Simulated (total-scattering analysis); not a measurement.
# Neighbours in liquid Al₂O₃

Liquid Al₂O₃ at 2500 K, in a periodic box of 70 atoms; ab initio molecular dynamics, DFT, PBE, Gaussian and plane waves, DZVP-MOLOPT-SR basis, GTH potentials, 400 Ry, CSVR thermostat, no spin, fixed volume, run in CP2K. The density is 2.85 g/cm³. All curves are averages over 0.6 ps. That is long enough for bond lengths and angles, too short for slow changes of the network. It starts from the last frame of a classical run.

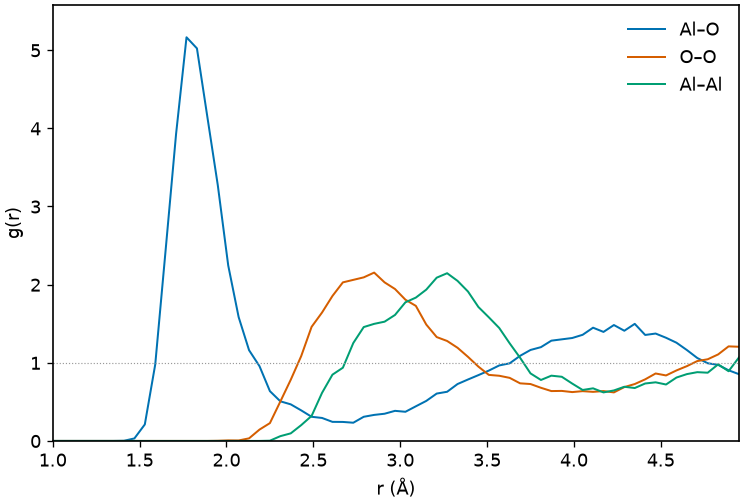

## Exercises

1. How far apart are the nearest Al–O neighbours?
2. Up to what distance does the first shell of O around Al reach?
3. Each Al has 4.76 O neighbours in that shell. The sample holds 40.0 % Al and 60.0 % O atoms. How many Al surround each O?

## Answers

1. 1.79 Å, where the Al–O curve has its first maximum.
2. To the first minimum, 2.68 Å.
3. 4.76 × 40.0/60.0 = 3.17, since both counts are of the same pairs.

Values given without a source come from calculations.

The run (CP2K, dynamics, PBE, Al2O3, 70 atoms, basis DZVP) took 72 min on 8 MPI ranks of Arm Neoverse V1, shared host.
